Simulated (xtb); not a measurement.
# Run report: C$_{2}$H$_{3}$AlS$_{2}$, energy and gradient calculation

System: C$_{2}$H$_{3}$AlS$_{2}$.
Method: GFN-FF (xtb 6.7.1).

The geometry comes from this level: GFN2-xTB.

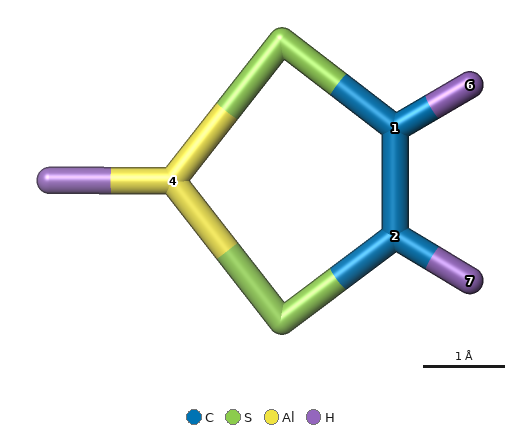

Fig. 1: The input geometry (stick view, seen on its broad side; atoms are numbered from 1 in the order of the input). Sticks mark near contacts.

Results in brief:

| quantity | value |
| --- | --- |
| outcome | converged |
| total energy | −1.122889 hartree |
| dispersion energy | −0.005176 hartree |
| largest force | 6.121 eV/Å |
| dipole moment | 0.16 D |
| hardware | 1 thread of AMD EPYC 7571, 176 GiB of memory available, shared host |
| peak memory | 0.068 GiB |

The input (struc.xyz):
```
8

C      0.02367000     1.19377000    -0.15755000
C      1.07851000     0.48283000     0.23174000
S      1.16800000    -1.28183000     0.41947000
Al    -0.96748000    -1.47717000    -0.07569000
S     -1.58212000     0.57116000    -0.59593000
H      0.08826000     2.26738000    -0.23992000
H      2.00965000     0.97280000     0.46959000
H     -1.81850000    -2.72894000    -0.05170000
```

Launch command:
```bash
xtb --gfnff -c 0 -u 0 --grad -- struc.xyz > struc.out 2> xtb.err
```

Log:
```
* xtb version 6.7.1
   ID    Z sym.   atoms
    1    6 C      1, 2
    2   16 S      3, 5
    3   13 Al     4
    4    1 H      6-8

           -------------------------------------------------
          |                Calculation Setup                |
           -------------------------------------------------

          program call               : xtb --gfnff -c 0 -u 0 --grad -- struc.xyz
          coordinate file            : struc.xyz
          omp threads                :                     1

          ==================== Thresholds ====================
          CN  :   150.00000
          rep :   500.00000
          disp:  2500.00000
          HB1 :   250.00000
          HB2 :   450.00000

          Pauling EN used:
          Z : 1  EN :  2.20
          Z : 6  EN :  2.55
          Z :13  EN :  1.61
          Z :16  EN :  2.58
          electric field strengths (au): 0.000

           -------------------------------------------------
          |           Force Field Initialization            |
           -------------------------------------------------

          distances ...
          ----------------------------------------
          generating topology and atomic info file ...
          pair mat ...
          computing topology distances matrix with Floyd-Warshall algo ...
          making topology EEQ charges ...
          #fragments for EEQ constrain: 1
          ----------------------------------------
          generating topology and atomic info file ...
          pair mat ...
          computing topology distances matrix with Floyd-Warshall algo ...
          making topology EEQ charges ...
          #fragments for EEQ constrain: 1
          rings ...
          # BATM   24
          # H in HB   3

  atom   neighbors  erfCN metchar sp-hybrid imet pi  qest     coordinates
    1  C       3    2.86   0.00         2    0    1  -0.013    0.044730    2.255898   -0.297726
    2  C       3    2.86   0.00         2    0    1  -0.013    2.038089    0.912416    0.437925
    3  S       2    1.94   0.00         2    0    1  -0.105    2.207200   -2.422308    0.792683
    4  Al      3    2.89   0.22         2    1    0   0.133   -1.828272   -2.791447   -0.143033
    5  S       2    1.94   0.00         2    0    1  -0.105   -2.989773    1.079336   -1.126144
    6  H       1    0.97   0.00         0    0    0   0.047    0.166787    4.284727   -0.453383
    7  H       1    0.97   0.00         0    0    0   0.047    3.797688    1.838326    0.887396
    8  H       1    0.97   0.01         0    0    0   0.009   -3.436467   -5.156949   -0.097699

          #atoms :   8
          #bonds :   8
          #angl  :   11
          #tors  :   14
          #nmol  :   1
          #optfrag :   1
           -------------------------------------------------
          |                   G F N - F F                   |
          |          A general generic force-field          |
          |                  Version 1.0.3                  |
           -------------------------------------------------
          Number of HB bonds (bound hydrogen)     96
          Number of HB bonds (unbound hydrogen)   12
          Number of XB bonds                      0

 E+G (total)                   0 d,  0 h,  0 min,  0.000 sec
 distance/D3 list               ...        0 min,  0.000 sec (  1.133%)
 non bonded repulsion           ...        0 min,  0.000 sec ( 14.762%)
 dCN                            ...        0 min,  0.000 sec (  3.398%)
 EEQ energy and q               ...        0 min,  0.000 sec (  8.141%)
 D3                             ...        0 min,  0.000 sec ( 11.199%)
 EEQ gradient                   ...        0 min,  0.000 sec (  2.696%)
 bonds                          ...        0 min,  0.000 sec (  8.158%)
 bend and torsion               ...        0 min,  0.000 sec ( 15.858%)
 bonded ATM                     ...        0 min,  0.000 sec (  5.280%)
 HB/XB (incl list setup)        ...        0 min,  0.000 sec ( 17.937%)

         :::::::::::::::::::::::::::::::::::::::::::::::::::::
         ::                     SUMMARY                     ::
         :::::::::::::::::::::::::::::::::::::::::::::::::::::
         :: total energy              -1.122888753688 Eh    ::
         :: gradient norm              0.200440214039 Eh/a0 ::
         ::.................................................::
         :: bond energy               -1.175251864948 Eh    ::
         :: angle energy               0.005412174252 Eh    ::
         :: torsion energy             0.000607581573 Eh    ::
         :: repulsion energy           0.060875484963 Eh    ::
         :: electrostat energy        -0.009458206630 Eh    ::
         :: dispersion energy         -0.005175547175 Eh    ::
         :: HB energy                  0.000000000000 Eh    ::
         :: XB energy                  0.000000000000 Eh    ::
         :: bonded atm energy          0.000101624277 Eh    ::
         :: external energy            0.000000000000 Eh    ::
         :: add. restraining           0.000000000000 Eh    ::
         :: total charge               0.000000000000 e     ::
         :::::::::::::::::::::::::::::::::::::::::::::::::::::

           -------------------------------------------------
          |                Property Printout                |
           -------------------------------------------------

molecular dipole:
                 x           y           z       tot (Debye)
 q only:       -0.037      -0.035       0.037       0.161

           -------------------------------------------------
          | TOTAL ENERGY               -1.122888753688 Eh   |
          | GRADIENT NORM               0.200440214039 Eh/α |
           -------------------------------------------------
########################################################################
[WARNING] Runtime exception occurred
-1- gfnff_setup: Could not read topology file.
########################################################################

------------------------------------------------------------------------
------------------------------------------------------------------------
 total:
 *  cpu-time:     0 d,  0 h,  0 min,  0.004 sec
 * ratio c/w:     1.000 speedup
 SCF:
 *  cpu-time:     0 d,  0 h,  0 min,  0.001 sec
 * ratio c/w:     1.000 speedup
```

Standard error:
```
normal termination of xtb
```
